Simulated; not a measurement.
HTeS₂: several calculations on one system

**1. Relaxation**

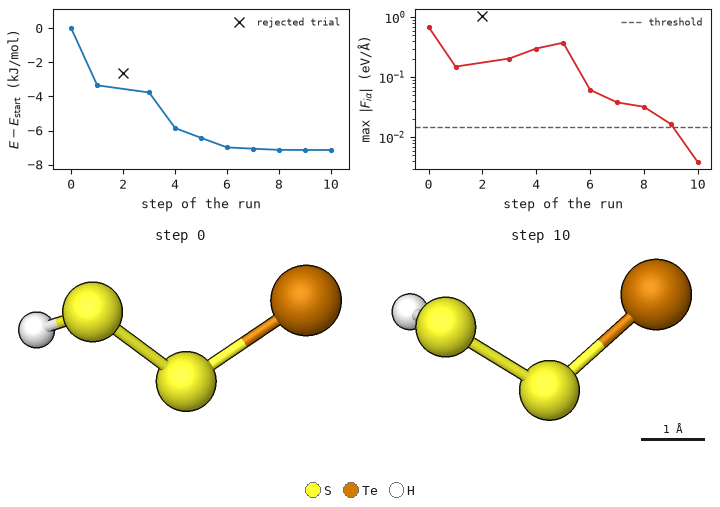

First and last geometry of a relaxation of HTeS2 (multiplicity 2), with the history of the run. A ball-and-stick model, seen from a free direction.

The run was meant to prepare an end point of a later path (torsion) calculation, from a guessed geometry; whether the relaxed structure still is that end point isn't judged here.

All numbers below come from UKS PBE0/def2-SVP.

The input:
```yaml
crystal:
  periodic: [false, false, false]
  atoms:
    - { symbol: S, position_ang: [-0.35857, 1.17387, -0.29527] }
    - { symbol: S, position_ang: [-0.36877, -0.72377, 0.53071] }
    - { symbol: Te, position_ang: [1.81893, -1.28659, 1.12056] }
    - { symbol: H, position_ang: [-1.09159, 0.83649, -1.356] }
magnetization:
  spin_polarized: true
  initial_magnetization: 1
basis:
  gaussian: { orbitals: def2-SVP }
hamiltonian:
  xc: pbe0
relax:
  f_tol: 0.015
  max_steps: 40
```

Launched with:
```bash
dft run input.yaml --threads 1 --pin off --max-ram 2048MiB --backend cpu --events-out ev --progress --plain --runs-dir out
```

Question: Read the history and describe the run.

Answer: It converged. After 9 accepted moves (10 points after the start) the energy has fallen by 7.14 kJ/mol. Largest force component: 0.69 eV/Å at the start, 0.0038 eV/Å at the end. The line search rejected the trial step at point 2 of the run, counted from 0. The atom that moves furthest after the best rigid fit is H4 (0.40 Å). By element the largest moves are H 0.40 Å, S 0.29 Å, Te 0.25 Å. Some distances before and after: S2–Te3 2.335 → 2.365 Å, S1–S2 2.070 → 2.093 Å, S1–H4 1.333 → 1.354 Å. Among other motions, groups turn about S1–S2 by about 45°.

```
step  E − E(0), kJ/mol  largest force component, eV/Å      note
   0              0.00                         0.6892          
   1             -3.35                         0.1503          
   2             -2.64                         1.0474  rejected
   3             -3.77                         0.2052          
   4             -5.86                         0.3014          
   5             -6.43                         0.3764          
   6             -6.99                         0.0615          
   7             -7.07                         0.0381          
   8             -7.14                         0.0321          
   9             -7.14                         0.0165          
  10             -7.14                         0.0038
```

**2. Relaxation**

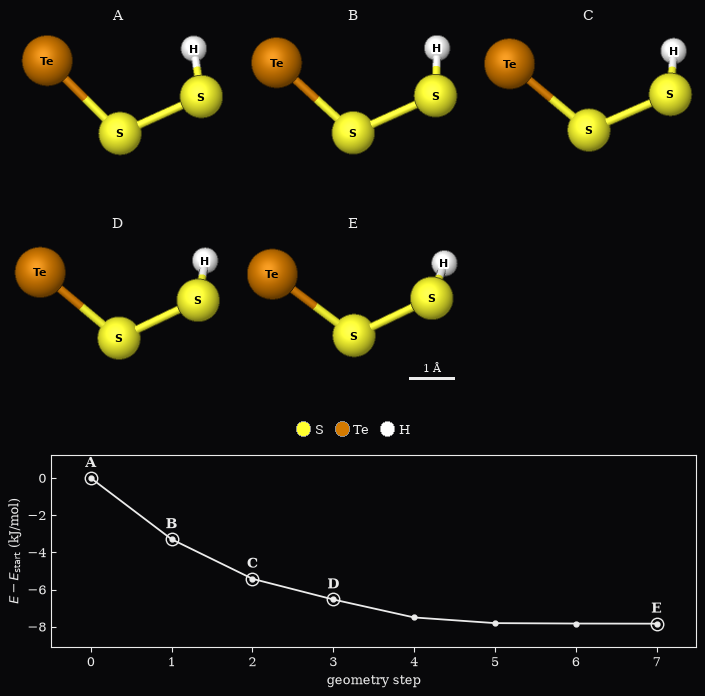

Frames of a relaxation of HTeS2 (multiplicity 2), marked on the history of the run. The picture is a ball-and-stick view, seen face on.

The run was meant to prepare an end point of a later path (torsion) calculation, from a guessed geometry; whether the relaxed structure still is that end point isn't judged here.

The calculation used UKS PBE0/def2-SVP. Set-up: collinear spin; force threshold 0.015 eV/Å; at most 40 steps.

> What happens along the run?

The largest move after the best rigid fit is that of the H atom, 0.41 Å. By element the largest moves are H 0.41 Å, Te 0.30 Å, S 0.23 Å. Among the contacts that change: S–Te 2.335 → 2.365 Å, S–S 2.070 → 2.094 Å, H–S 1.333 → 1.354 Å. Among the angles between lasting bonds that change: S–S–H 94.8° → 96.8°. Among other motions, groups turn about S–S by about 40°. The energy falls by 7.83 kJ/mol in 7 geometry steps. The largest force component goes from 0.59 to 0.014 eV/Å. The run took 45 s on 1 thread of Arm Neoverse V1 (shared host), peak memory 0.19 GiB. From step 0 to 1: the H atom moves most (0.19 Å), energy −3.29 kJ/mol. From step 1 to 2: S and H atoms move most (0.09 Å), energy −2.13 kJ/mol. From step 2 to 3: an S atom moves most (0.08 Å), energy −1.11 kJ/mol. From step 3 to 7: the H atom moves most (0.11 Å), energy −1.30 kJ/mol.

```tsv
step	E − E(0), kJ/mol	largest force component, eV/Å
0	0.00	0.5866
1	-3.29	0.2302
2	-5.42	0.4508
3	-6.53	0.4601
4	-7.50	0.2443
5	-7.80	0.0806
6	-7.83	0.0358
7	-7.83	0.0139
```

**3. Path**

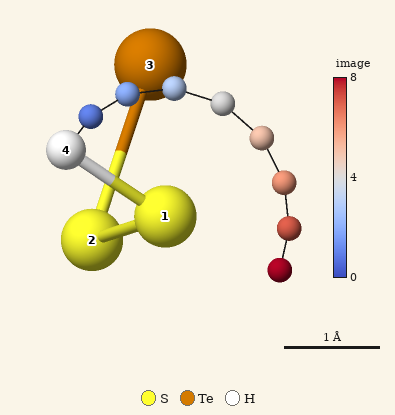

A search for the minimum-energy path of HTeS2 (multiplicity 2) by the nudged elastic band. Images are numbered from 0 (start) to 8 (end). The start is drawn whole; smaller spheres mark the moving atoms (H) in the later images, joined by lines and coloured by the number of the image. Style: ball-and-stick. Shown from a free direction.

Theory: UKS PBE0/def2-SVP. Run with 7 movable images; climbing image; force threshold 0.05 eV/Å; iteration limit 40; starting path by image-dependent pair potential.

> Describe the path and its energy.

The motion is a rotation about the S1–S2 bond by about 175°. No bond forms or breaks between the ends. The barrier is about 12.3 kJ/mol in both directions, with image 4 at the top; the ends have the same energy. The band converged in 6 iterations. The largest component of the band force went from 1.7 to 0.019 eV/Å. The climbing image converged on the top of the path. Its vibrational analysis gives one imaginary mode (192i cm⁻¹), as a transition state must have.
